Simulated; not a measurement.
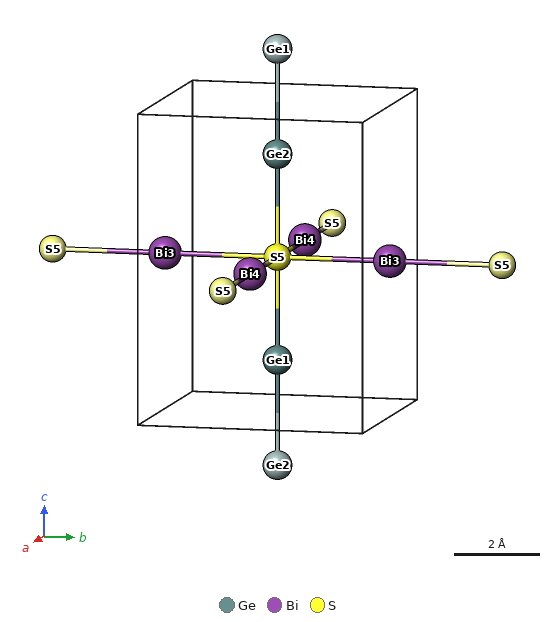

*The structure as given in the input (ball-and-stick view of the cell of the calculation, seen slightly off an axis; neighbours outside the cell are drawn fainter; atoms are numbered from 1 in the order of the input).*

**Ge₂Bi₂S: geometry relaxation (part 1 of 2)**

- system: Ge₂Bi₂S (P4/mmm, 5 atoms in the cell)
- method: DFT PBE, scalar-relativistic, plane waves, PAW, no spin polarisation

The structure was made by a generator, so it may or may not be a known phase. Figures and captions count atoms from 1; the log counts them from 0 in places.

**The program's output**
```
Engine: dft, x86_64-unknown-linux-gnu
Pseudopotentials: kind: paw
Pseudopotential: Ge, paw, valence charge 14, recommended cutoff 420 eV (normal), Ge.paw
Pseudopotential: Bi, paw, valence charge 15, recommended cutoff 420 eV (normal), Bi.paw
Pseudopotential: S, paw, valence charge 6, recommended cutoff 420 eV (normal), S.paw
Functional definition: PBE
  parameter kappa = 0.804
  parameter beta = 0.06672455060314922
  exchange = pbe_x(kappa = kappa, mu = beta*pi^2/3)
  correlation = pbe_c(beta = beta)
Crystal: 5 atoms, lattice volume = 222.508 Å³
Basis set: ecut = 420 eV, 4333 PW (Γ), exchange–correlation on 80×80×100 points (8 copies of the dense FFT grid, shifted against one another)
Bands: 39, of which v1, the nominal top of the filled ones, is band 32 counted from 1 (31 counted from 0)
Symmetry: 16 space group operations
Space group: P4/mmm (ITA 123), of the structure as read, at distance tolerance 6.1e-5 Å
k-points: 60 of 384
Non-local potential: Ge, projectors of the file, l = 0: 2, l = 1: 2, l = 2: 3, l = 3: 1
Non-local potential: Bi, projectors of the file, l = 0: 2, l = 1: 2, l = 2: 2, l = 3: 2
Non-local potential: S, projectors of the file, l = 0: 2, l = 1: 2, l = 2: 2
PAW form: soft (Blöchl's): semilocal exchange-correlation on the pseudo side does not see the compensation charge
PAW one-centre angular grid: Ge, 590 points (default); XC on 64 Gauss nodes
PAW one-centre angular grid: Bi, 590 points (default); XC on 64 Gauss nodes
PAW one-centre angular grid: S, 110 points (default); XC on 64 Gauss nodes
Initial density: superposition of atomic densities (neutral atoms: chi_scale 0, normalization atom), corrected by the library's trained network
Initial wavefunctions: pseudopotential atomic-orbital guess
Functional: x = pbe(κ = 0.804, μ = 0.2195149727645171), c = pbe(β = 0.06672455060314922)
SCF iter   1: F=—  HF=-34280.738955 eV  |F-HF|=—  |Δ(HF+E_count)|=         —  Δρ=3.91e-3  dr2=2.30e-1  ethr=1.77e-3  ⟨swp⟩=7.9  Hψ=9969  notcnv=0
preconditioner: auto → LDOS  [metal: Δε(μ)=0.011 eV  Ē_g=6.726 eV  σ=0.100 eV  W_gap=0.06  n_scr=36 (ndim 8)  ℏωp=11.7 eV  f_vac=0.247  D(μ)=4.48/eV (n_scr^D=28)  β→1.0]
SCF iter   2: F=—  HF=-34280.712409 eV  |F-HF|=—  |Δ(HF+E_count)|=   2.65e-2  Δρ=1.67e-3  dr2=2.74e-2  ethr=3.60e-4  ⟨swp⟩=2.0  Hψ=3402  notcnv=0  defer=70
SCF iter   3: F=—  HF=-34280.709954 eV  |F-HF|=—  |Δ(HF+E_count)|=   2.46e-3  Δρ=3.39e-4  dr2=1.17e-3  ethr=4.29e-5  ⟨swp⟩=2.2  Hψ=2624  notcnv=0  defer=70
SCF iter   4: F=—  HF=-34280.709959 eV  |F-HF|=—  |Δ(HF+E_count)|=   4.91e-6  Δρ=2.33e-4  dr2=2.54e-4  ethr=1.82e-6  ⟨swp⟩=2.0  Hψ=4199  notcnv=0  defer=70
SCF iter   5: F=—  HF=-34280.709911 eV  |F-HF|=—  |Δ(HF+E_count)|=   4.78e-5  Δρ=8.84e-5  dr2=2.82e-5  ethr=3.96e-7  ⟨swp⟩=2.0  Hψ=4134  notcnv=0  defer=70
SCF iter   6: F=—  HF=-34280.709839 eV  |F-HF|=—  |Δ(HF+E_count)|=   7.15e-5  Δρ=2.42e-5  dr2=2.97e-6  ethr=4.41e-8  ⟨swp⟩=2.0  Hψ=4159  notcnv=0  defer=62
SCF iter   7: F=—  HF=-34280.709841 eV  |F-HF|=—  |Δ(HF+E_count)|=   1.37e-6  Δρ=9.22e-6  dr2=2.04e-7  ethr=4.64e-9  ⟨swp⟩=3.0  Hψ=4428  notcnv=0  defer=62
SCF iter   8: F=-34280.709841 eV  HF=-34280.709841 eV  |F-HF|=2.41e-8  |Δ(HF+E_count)|=   1.23e-7  Δρ=2.76e-6  dr2=5.77e-8  ethr=1.56e-10  ⟨swp⟩=10.2  Hψ=9837  notcnv=0
SCF 1 converged in 8 iterations: F = -34280.709841 eV  dr2 = 5.77e-8
  greatest PAW one-centre occupation: 0.998 electrons in one spin orbital (limit 2), on the Ge atom at site 1 (counted from 0), in its partial waves of l = 2
relax step   1: F+E_penalty+E_count = -34280.70984070 eV  Δ(F+E_penalty+E_count) = +0.000e0 eV  max|allowed force component| = 6.173e-2 eV/Å  Δτ_max = 0.0000 Å  P = -0.523 GPa  Ω = 222.508 Å³  (8 SCF iters, dr2 threshold 1.00e-7 eV, accepted)
Crystal: 5 atoms, lattice volume = 217.832 Å³
Basis set: ecut = 420 eV, 4245 PW (Γ), exchange–correlation on 80×80×100 points (8 copies of the dense FFT grid, shifted against one another)
Initial density: handed on by an earlier stage of this run
Initial wavefunctions: those handed on with the density
iter 1 solved again at ethr=2.01e-5 eV; its pass at ethr=3.10e-3 eV (dr2=1.28e-2 eV) is discarded
SCF iter   1: F=—  HF=-34280.719980 eV  |F-HF|=—  |Δ(HF+E_count)|=         —  Δρ=9.68e-4  dr2=1.28e-2  ethr=2.01e-5  ⟨swp⟩=1.1  Hψ=11208  notcnv=0
preconditioner: auto → LDOS  [metal: Δε(μ)=0.017 eV  Ē_g=6.824 eV  σ=0.100 eV  W_gap=0.09  n_scr=36 (ndim 8)  ℏωp=11.8 eV  f_vac=0.242  D(μ)=4.95/eV (n_scr^D=28)  β→1.0]
SCF iter   2: F=—  HF=-34280.718502 eV  |F-HF|=—  |Δ(HF+E_count)|=   1.48e-3  Δρ=1.83e-4  dr2=8.26e-5  ethr=2.00e-5  ⟨swp⟩=1.6  Hψ=2394  notcnv=0
SCF iter   3: F=—  HF=-34280.718473 eV  |F-HF|=—  |Δ(HF+E_count)|=   2.88e-5  Δρ=8.60e-5  dr2=3.82e-5  ethr=1.29e-7  ⟨swp⟩=2.0  Hψ=4295  notcnv=0
SCF iter   4: F=—  HF=-34280.718465 eV  |F-HF|=—  |Δ(HF+E_count)|=   7.88e-6  Δρ=2.94e-5  dr2=5.65e-6  ethr=5.97e-8  ⟨swp⟩=2.0  Hψ=4230  notcnv=0
SCF iter   5: F=—  HF=-34280.718465 eV  |F-HF|=—  |Δ(HF+E_count)|=   2.75e-7  Δρ=1.39e-5  dr2=6.49e-7  ethr=8.83e-9  ⟨swp⟩=2.0  Hψ=4252  notcnv=0
SCF iter   6: F=-34280.718465 eV  HF=-34280.718465 eV  |F-HF|=7.11e-9  |Δ(HF+E_count)|=   2.34e-7  Δρ=2.33e-6  dr2=2.56e-8  ethr=7.81e-10  ⟨swp⟩=5.9  Hψ=8908  notcnv=0
SCF 2 converged in 6 iterations: F = -34280.718465 eV  dr2 = 2.56e-8
relax step   2: F+E_penalty+E_count = -34280.71846478 eV  Δ(F+E_penalty+E_count) = -8.624e-3 eV  max|allowed force component| = 4.664e-2 eV/Å  Δτ_max = 0.0043 Å  P = +0.005 GPa  Ω = 217.832 Å³  energy of the carried Pulay correction = +4.835e-4 eV  (6 SCF iters, dr2 threshold 5.00e-7 eV, accepted)
Crystal: 5 atoms, lattice volume = 217.836 Å³
iter 1 solved again at ethr=1.92e-6 eV; its pass at ethr=3.10e-3 eV (dr2=1.23e-3 eV) is discarded
SCF iter   1: F=—  HF=-34280.718934 eV  |F-HF|=—  |Δ(HF+E_count)|=         —  Δρ=2.97e-4  dr2=1.26e-3  ethr=1.92e-6  ⟨swp⟩=2.4  Hψ=9948  notcnv=0
preconditioner: auto → LDOS  [metal: Δε(μ)=0.012 eV  Ē_g=6.833 eV  σ=0.100 eV  W_gap=0.07  n_scr=36 (ndim 8)  ℏωp=11.8 eV  f_vac=0.242  D(μ)=5.03/eV (n_scr^D=28)  β→1.0]
SCF iter   2: F=—  HF=-34280.718800 eV  |F-HF|=—  |Δ(HF+E_count)|=   1.34e-4  Δρ=7.19e-5  dr2=1.38e-5  ethr=1.92e-6  ⟨swp⟩=2.0  Hψ=2565  notcnv=0
SCF iter   3: F=—  HF=-34280.718719 eV  |F-HF|=—  |Δ(HF+E_count)|=   8.15e-5  Δρ=2.90e-5  dr2=5.26e-6  ethr=2.15e-8  ⟨swp⟩=2.0  Hψ=4292  notcnv=0
SCF iter   4: F=—  HF=-34280.718718 eV  |F-HF|=—  |Δ(HF+E_count)|=   9.78e-7  Δρ=9.07e-6  dr2=5.58e-7  ethr=8.21e-9  ⟨swp⟩=2.1  Hψ=2880  notcnv=0
SCF iter   5: F=-34280.718718 eV  HF=-34280.718718 eV  |F-HF|=4.72e-8  |Δ(HF+E_count)|=   2.24e-9  Δρ=3.63e-6  dr2=4.24e-8  ethr=2.12e-10  ⟨swp⟩=6.2  Hψ=8906  notcnv=0
SCF 3 converged in 5 iterations: F = -34280.718718 eV  dr2 = 4.24e-8
relax step   3: F+E_penalty+E_count = -34280.71871762 eV  Δ(F+E_penalty+E_count) = -2.528e-4 eV  max|allowed force component| = 1.372e-2 eV/Å  Δτ_max = 0.0035 Å  P = +0.008 GPa  Ω = 217.836 Å³  energy of the carried Pulay correction = +4.831e-4 eV  (5 SCF iters, dr2 threshold 1.36e-7 eV, accepted)
Crystal: 5 atoms, lattice volume = 217.862 Å³
iter 1 solved again at ethr=8.44e-8 eV; its pass at ethr=3.10e-3 eV (dr2=5.40e-5 eV) is discarded
SCF iter   1: F=—  HF=-34280.718843 eV  |F-HF|=—  |Δ(HF+E_count)|=         —  Δρ=6.65e-5  dr2=5.35e-5  ethr=8.44e-8  ⟨swp⟩=2.0  Hψ=9890  notcnv=0
preconditioner: auto → LDOS  [metal: Δε(μ)=0.012 eV  Ē_g=6.832 eV  σ=0.100 eV  W_gap=0.07  n_scr=36 (ndim 8)  ℏωp=11.8 eV  f_vac=0.242  D(μ)=5.05/eV (n_scr^D=28)  β→1.0]
SCF iter   2: F=—  HF=-34280.718890 eV  |F-HF|=—  |Δ(HF+E_count)|=   4.71e-5  Δρ=1.69e-5  dr2=6.01e-7  ethr=8.36e-8  ⟨swp⟩=2.0  Hψ=2497  notcnv=0
SCF iter   3: F=—  HF=-34280.718740 eV  |F-HF|=—  |Δ(HF+E_count)|=   1.49e-4  Δρ=8.29e-6  dr2=3.72e-7  ethr=1.84e-11  ⟨swp⟩=7.5  Hψ=12452  notcnv=0
SCF iter   4: F=-34280.718740 eV  HF=-34280.718740 eV  |F-HF|=7.76e-9  |Δ(HF+E_count)|=   9.53e-8  Δρ=1.88e-6  dr2=5.43e-9  ethr=1.84e-11  ⟨swp⟩=4.1  Hψ=10552  notcnv=0
SCF 4 converged in 4 iterations: F = -34280.718740 eV  dr2 = 5.43e-9
relax step   4: F+E_penalty+E_count = -34280.71874027 eV  Δ(F+E_penalty+E_count) = -2.265e-5 eV  max|allowed force component| = 1.330e-3 eV/Å  Δτ_max = 0.0013 Å  P = +0.002 GPa  Ω = 217.862 Å³  energy of the carried Pulay correction = +4.804e-4 eV  (4 SCF iters, dr2 threshold 1.18e-8 eV, accepted)
Initial wavefunctions: pseudopotential atomic-orbital guess (no wavefunctions were taken with the density)
iter 1 solved again at ethr=4.53e-8 eV; its pass at ethr=3.10e-3 eV (dr2=2.90e-5 eV) is discarded
SCF iter   1: F=—  HF=-34280.718326 eV  |F-HF|=—  |Δ(HF+E_count)|=         —  Δρ=1.82e-5  dr2=1.42e-7  ethr=4.53e-8  ⟨swp⟩=4.0  Hψ=17574  notcnv=0
preconditioner: auto → LDOS  [metal: Δε(μ)=0.012 eV  Ē_g=6.832 eV  σ=0.100 eV  W_gap=0.07  n_scr=36 (ndim 8)  ℏωp=11.8 eV  f_vac=0.242  D(μ)=5.06/eV (n_scr^D=28)  β→1.0]
SCF iter   2: F=—  HF=-34280.718243 eV  |F-HF|=—  |Δ(HF+E_count)|=   8.25e-5  Δρ=6.77e-6  dr2=5.66e-8  ethr=2.21e-10  ⟨swp⟩=2.5  Hψ=4408  notcnv=0
SCF iter   3: F=—  HF=-34280.718243 eV  |F-HF|=—  |Δ(HF+E_count)|=   5.82e-8  Δρ=1.86e-6  dr2=5.37e-9  ethr=8.85e-11  ⟨swp⟩=2.0  Hψ=4275  notcnv=0
SCF iter   4: F=—  HF=-34280.718243 eV  |F-HF|=—  |Δ(HF+E_count)|=   4.89e-9  Δρ=5.27e-7  dr2=5.93e-10  ethr=8.40e-12  ⟨swp⟩=2.0  Hψ=4254  notcnv=0
SCF iter   5: F=—  HF=-34280.718243 eV  |F-HF|=—  |Δ(HF+E_count)|=  2.91e-11  Δρ=1.91e-7  dr2=6.91e-11  ethr=1.00e-12  ⟨swp⟩=2.0  Hψ=4288  notcnv=0
SCF iter   6: F=-34280.718243 eV  HF=-34280.718243 eV  |F-HF|=1.46e-11  |Δ(HF+E_count)|=  8.73e-11  Δρ=5.45e-8  dr2=6.22e-12  ethr=1.00e-12  ⟨swp⟩=5.8  Hψ=8269  notcnv=0
SCF 5 converged in 6 iterations: F = -34280.718243 eV  dr2 = 6.22e-12
relax step   5: F+E_penalty+E_count = -34280.71824299 eV  Δ(F+E_penalty+E_count) = +4.973e-4 eV  max|allowed force component| = 1.325e-3 eV/Å  Δτ_max = 0.0000 Å  P = +0.003 GPa  Ω = 217.862 Å³  stress off target by 8.15e-3 GPa  SCF on the basis re-selected at this cell (its energy is not comparable with the rows above)  (6 SCF iters)
```

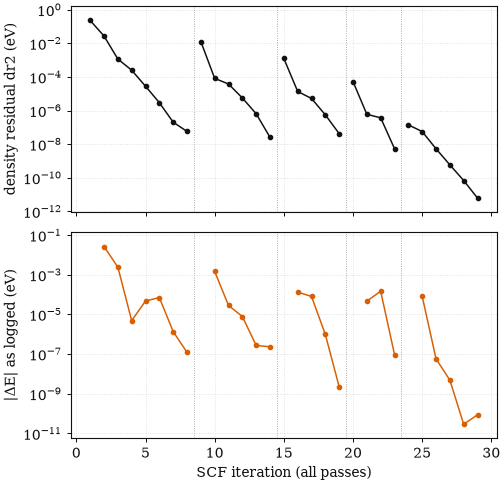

*Convergence of the self-consistent field: density residual dr2 and size of the energy change against the SCF iteration. The dotted lines part the SCF passes of the relaxation: geometry steps, rejected trials and re-solves on a re-selected basis.*

The 5 passes take 4 to 8 iterations each, 29 in all.

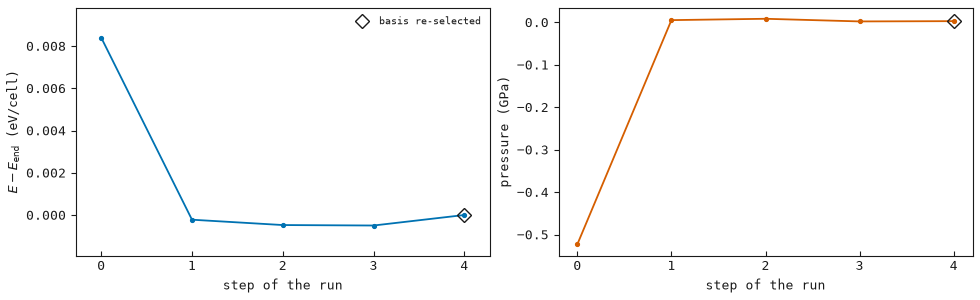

*Progress of the relaxation, step by step (the first geometry is step 0 here and step 1 in the log).*

Run time: the PBE cell relaxation behind this (5 atoms in its input) needed 72 s of wall time on one thread of Intel Xeon 6975P-C (Granite Rapids), with a peak memory of 0.75 GiB. The command was `dft run input.yaml --threads 1 --pin off --max-ram 2560MiB --backend cpu --events-out ev --progress --plain --runs-dir out`. The host was shared, and the program was a development build.
